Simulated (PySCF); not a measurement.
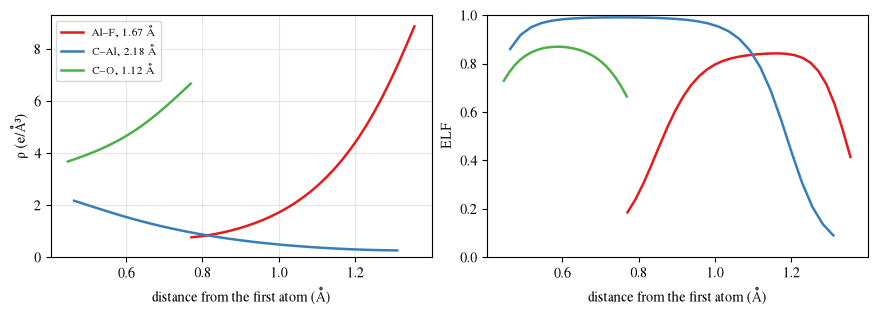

*CAlF$_{3}$O. Total electron density and ELF along straight lines between neighbouring atoms. The curves leave out the atomic cores.*

Geometry: PBE0-D3(BJ)/def2-SVPD.

Level of theory: wB97M-D3(BJ)/def2-TZVPD, SCF density, gas phase in PySCF 2.14.0.

```xyz
6

F    -0.4899   -1.4698    0.6599
Al   -0.2220    0.0622    0.0571
F     1.2858    0.7449    0.2574
F    -1.2020    0.6315   -1.1666
C    -1.1942    1.1301    1.6941
O    -1.6917    1.6627    2.5428
```

What can be read from the curves?

Answer. Al–F (1.67 Å): ρ is about 0.89 e/Å³ halfway; the ELF peaks at about 0.85 in the valence shell of F, 0.5 Å from its nucleus, and is about 0.40 at the midpoint.
C–Al (2.18 Å): ρ is about 0.38 e/Å³ halfway; the ELF peaks at about 1 in the valence shell of C, 0.8 Å from its nucleus, and is about 0.85 at the midpoint.
C–O (1.12 Å): the density is about 4.3 e/Å³ at the midpoint; the ELF peaks at about 0.85 between the atoms; a short, multiple covalent bond.

The PySCF run behind this (6 atoms in its input) needed 90 s of wall time on one thread of AMD EPYC 7R43, with a peak memory of 0.88 GiB. The host was shared with other jobs, which can slow a run.
